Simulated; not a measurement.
# Calculations on SnH5SCl

**1. Relaxation**

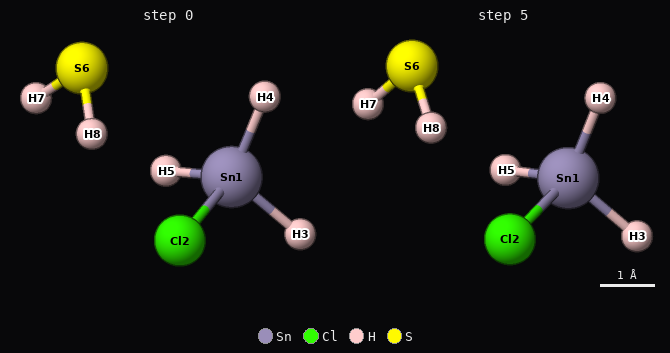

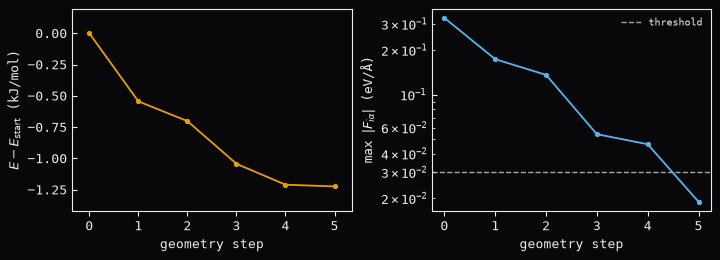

First and last geometry of a relaxation of SnH5SCl, with the history of the run. Style: ball-and-stick. Shown from a free direction.

The run was meant to prepare an end point of a later path (reaction) calculation, from a guessed geometry; whether the relaxed structure still is that end point isn't judged here.

Computed with RKS PBE-D4/def2-SVP.

Input file:
```yaml
crystal:
  periodic: [false, false, false]
  atoms:
    - { symbol: Sn, position_ang: [0.246608, 0.058771, -0.107548] }
    - { symbol: Cl, position_ang: [0.242705, -0.120007, 2.293242] }
    - { symbol: H, position_ang: [1.933486, -0.030227, -0.486335] }
    - { symbol: H, position_ang: [-0.413155, 1.592292, -0.514996] }
    - { symbol: H, position_ang: [-0.59838, -1.308921, -0.719518] }
    - { symbol: S, position_ang: [-3.235395, 0.160281, 0.957249] }
    - { symbol: H, position_ang: [-3.373823, -1.182197, 0.764949] }
    - { symbol: H, position_ang: [-2.301746, -0.042793, 1.960657] }
basis:
  gaussian: { orbitals: def2-SVP }
hamiltonian:
  xc: pbe
  dispersion: d4
relax:
  f_tol: 0.03
  max_steps: 50
output:
  orbitals: {}
```

Launched with:
```bash
dft run input.yaml --threads 2 --pin off --max-ram 3072MiB --backend cpu --events-out ev --progress --plain --runs-dir out
```

### What do the curves and the structures tell?

It converged. After 5 geometry steps the energy has fallen by 1.22 kJ/mol. Largest force component: 0.33 eV/Å at the start, 0.019 eV/Å at the end. The atom that moves furthest after the best rigid fit is H7 (0.16 Å). By element the largest moves are H 0.16 Å, Cl 0.12 Å, S 0.10 Å, Sn 0.05 Å. Among the contacts that change: S6–H8 1.386 → 1.367 Å, Sn1–Cl2 2.407 → 2.399 Å. The run took 9.8 s on 2 threads of Arm Neoverse V1, on a shared host, peak memory 0.13 GiB.

Limits of the set-up: the start holds two separate molecules, 2.6 Å apart at their closest, whose relative position is a soft coordinate.

**2. Relaxation**

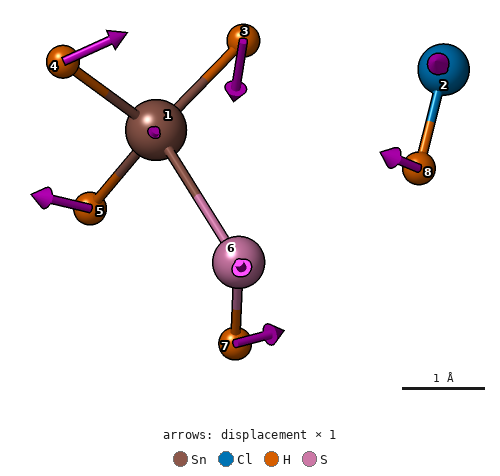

This is a relaxation of SnH₅SCl. The starting structure is drawn; purple arrows show the displacements, at their true length. The two geometries are superimposed by the best rigid fit.

Style: ball-and-stick. Shown at a tilt.

The run was meant to prepare an end point of a later path (reaction) calculation, from a guessed geometry; whether the relaxed structure still is that end point isn't judged here.

The calculation used an electronic-structure code, RKS PBE-D4/def2-SVP. Settings: no spin polarisation; force threshold 0.03 eV/Å; at most 50 steps.

Question: Atoms of which element are displaced furthest, and by how much?

Answer: Hydrogen: up to 1.04 Å, against 0.70 Å for chlorine.

Question: Describe the change and its energy.

Answer: Over 17 accepted moves (18 points after the start) the energy falls by 21.8 kJ/mol. Largest force component: 0.82 eV/Å at the start, 0.016 eV/Å at the end. The line search rejected the trial step at point 12 of the run, counted from 0. The forces were under the threshold at step 7 (counted from 0), but the run went on from there. The atom that moves furthest after the best rigid fit is H3 (1.04 Å). Largest moves by element: H 1.04 Å, Cl 0.70 Å, S 0.36 Å, Sn 0.17 Å. Some distances before and after: Sn1–S6 2.450 → 2.482 Å, Cl2–H8 1.343 → 1.330 Å, Sn1–H4 1.729 → 1.718 Å, Sn1–H3 1.713 → 1.720 Å. Among the angles between lasting bonds that change: H3–Sn1–S6 116.3° → 108.0°, H3–Sn1–H4 111.0° → 114.1°, H5–Sn1–S6 104.6° → 107.1°. Among other motions, groups turn about Sn1–S6 by about 60°. Cost: 28 s on 2 threads of Arm Neoverse V1, on a shared host, peak memory 0.13 GiB.

Limits of the set-up: the start holds two separate molecules, 2.6 Å apart at their closest, whose relative position is a soft coordinate.

**3. Path**

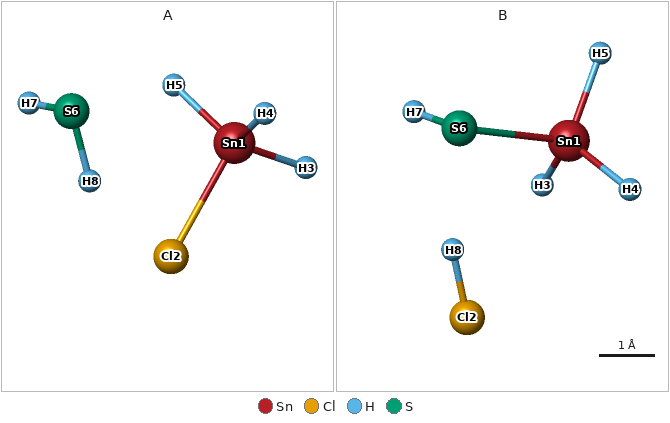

The two relaxed end points of a path for SnH$_{5}$SCl, made up at the start of SnH₃Cl and H$_{2}$S. The picture is a ball-and-stick view, seen at a tilt.

The calculation used RKS PBE-D4/def2-SVP.

Set-up: 5 movable images; climbing image; force threshold 0.03 eV/Å; iteration limit 60.

Start:
```xyz
8

Sn    0.2844    0.0513   -0.1316
Cl    0.1676   -0.2083    2.2500
H     1.9808   -0.0116   -0.4568
H    -0.3879    1.5881   -0.5017
H    -0.5424   -1.2903   -0.8192
S    -3.3279    0.1323    0.9814
H    -3.3447   -1.2269    0.9107
H    -2.3296    0.0926    1.9149
```

End:
```xyz
8

Sn   -0.4497   -0.0479   -0.5404
Cl   -0.4118    0.7048    3.1783
H     0.6993   -1.0212    0.2908
H    -0.1205    1.6366   -0.4761
H    -0.6809   -0.5927   -2.1646
S    -2.6297   -0.2760    0.6233
H    -2.4758   -1.6144    0.8311
H    -1.4306    0.3380    2.4053
```

**What barrier does the band find between them, and by what path?**

The highest point, image 2, lies 17.9 kcal/mol above the start and 13.2 kcal/mol above the end; the end is at +4.6 kcal/mol relative to the start. Breaking: S6–H8 (1.37 → 1.54 at the top → 2.23 Å), Sn1–Cl2 (2.40 → 2.77 at the top → 3.79 Å). Forming: Cl2–H8 (2.54 → 1.70 at the top → 1.33 Å), Sn1–S6 (3.78 → 2.74 at the top → 2.48 Å). The band is converged. At the top, the vibrational analysis gives one imaginary mode (317i cm⁻¹), as a transition state must have.

Energies of the converged images:

```tsv
image	path (Å)	E (kcal/mol)
0	0.00	0.0
1	1.22	4.4
2	2.45	17.9
3	2.82	14.0
4	3.19	8.4
5	3.56	5.3
6	3.93	4.6
```

The geometry at the top of the path:

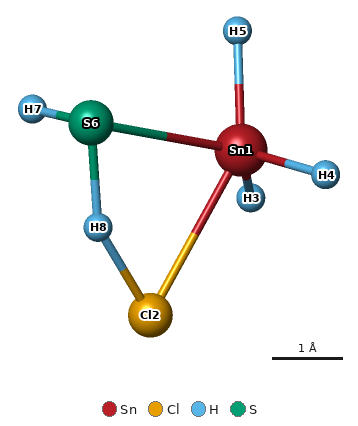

Limits of the set-up: the start holds two separate molecules, 2.5 Å apart at their closest, whose relative position is a soft coordinate.
